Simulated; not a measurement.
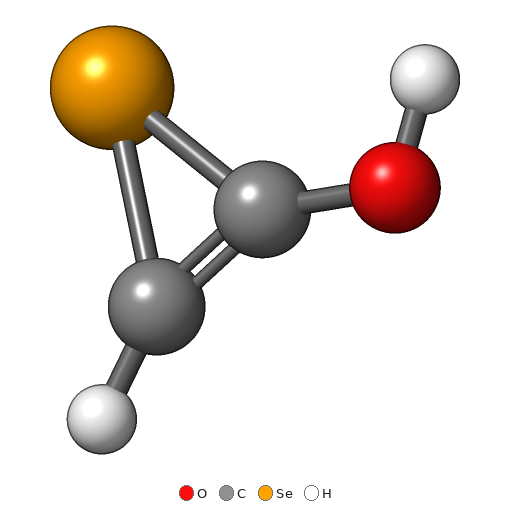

Starting geometry of the run.

Input:

```yaml
crystal:
  periodic: [false, false, false]
  atoms:
    - {symbol: O, position_ang: [0.070245, 1.314677, -0.740256]}
    - {symbol: C, position_ang: [-0.001456, 0.163263, -0.110026]}
    - {symbol: C, position_ang: [0.607478, -0.698788, 0.606007]}
    - {symbol: Se, position_ang: [-1.300474, -1.244151, 0.213891]}
    - {symbol: H, position_ang: [-0.776167, 1.503111, -1.159418]}
    - {symbol: H, position_ang: [1.442474, -1.102112, 1.143703]}
basis:
  gaussian: {orbitals: def2-SVP}
hamiltonian: {xc: {name: r2SCAN}, dispersion: rvv10}
md: {timestep: 0.5 fs, n_steps: 30, ensemble: nvt_langevin, temperature: 1500, initial_velocities: maxwell_boltzmann, friction: 0.01, seed: 633}
```

Command:

```sh
dft run in.yaml --threads 2 --pin off --events-out ev --progress --plain --max-ram 4352MiB
```

What the program printed (its end):

```
mean field -69484.18566507 eV, -2553.4967251187 hartree, gradient 1.2e-5 eV, S^2 0.000000; 1 other end points of the search recorded, 0 dependent functions left out
the calculation of the forces begins
reference -69484.18567197 eV, -2553.4967253724 hartree; 28, 28 occupied and 56, 56 virtual orbitals, 921 factors
md step    30: t =    15.00 fs  T =  1137.9 K  F+E_penalty+E_count = -69484.18566507 eV  E_kin = 0.882490 eV  (29 SCF iters)
Total energy: -69484.18567197 eV, -2553.4967253724 hartree
Atom 0 at    -0.058163     1.382640    -0.638294 Å, force     0.671761     0.764493    -0.197684 eV/Å
Atom 1 at     0.048418     0.215339    -0.073973 Å, force    -0.591110    -2.540917     1.371322 eV/Å
Atom 2 at     0.680930    -0.713791     0.642957 Å, force    -0.414869     1.152725    -1.500809 eV/Å
Atom 3 at    -1.317279    -1.247114     0.163891 Å, force     1.114242     0.476466     0.148562 eV/Å
Atom 4 at    -0.943297     1.581643    -0.999738 Å, force     0.288448    -0.512545     0.319271 eV/Å
Atom 5 at     1.621970    -1.290757     0.853096 Å, force    -1.068473     0.659778    -0.140662 eV/Å
Dipole moment:     0.047934     0.349681    -0.238428 e Å
```

Self-consistency was reached.

Timing: the run behind this (6 atoms in its input) took 93 s (wall time) on 2 threads of Arm Neoverse V2. The host was shared, so the time is rough. The program was a development build.
